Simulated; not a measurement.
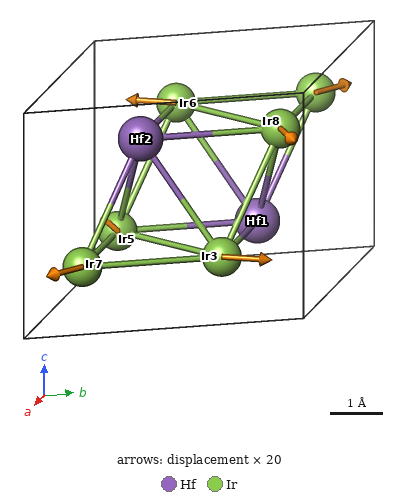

This is a relaxation of a crystal of HfIr₃ (built on the Ni3Sn (D0_19)_194 type) (coarse preliminary run). The starting structure is drawn; orange arrows show the displacements (the part carried along by the change of the cell is left out), 20 times their true length.

Style: ball-and-stick. Shown: the cell of the calculation, slightly off an axis.

Case: Ni3Sn (D0_19) type (P6_3/mmc, No. 194).

All numbers below come from DFT PBE, scalar-relativistic, plane waves, PAW. (plane-wave cutoff 420 eV; k-point mesh 6 × 6 × 4; occupations gaussian; smearing width 0.1 eV; no spin polarisation; cell and atoms relaxed; force threshold 0.04 eV/Å; at most 70 steps)

Q: What happened in the run?

A: The largest moves relative to the cell, 0.051 Å, are those of Ir atoms. Hf stays in place. The drawn cell changes as follows: a = b 5.599 → 5.656 Å (+1.0 %), c 4.494 → 4.544 Å (+1.1 %); the volume changes by +3.2 %. Near-neighbour distances that change, for instance: Ir–Ir 2.794 → 2.910 Å, Hf–Ir 2.766 → 2.826 Å, Ir–Ir 2.805 → 2.746 Å, Hf–Ir 2.800 → 2.829 Å. The space group stays P6_3/mmc (No. 194). After 3 accepted moves (5 points after the start) the energy has fallen by 30.0 meV per atom. The largest force component goes from 0.97 to 0.0031 eV/Å. Pressure: 8.73 GPa at the start and −0.03 GPa at the end. The line search rejected the trial step at point 1 of the run. The SCF was repeated once at an unchanged geometry on a basis and grid sized afresh for the cell, which shifted the energy by 0.2 meV per atom at most.

Run time: the PBE cell relaxation behind this (8 atoms in its input) needed 1.8 min of wall time on one thread of Arm Neoverse V2, with a peak memory of 0.52 GiB. Launch command: `dft run input.yaml --threads 1 --pin off --max-ram 2560MiB --backend cpu --events-out ev --progress --plain --runs-dir out`. The host was shared, and the program was a development build.
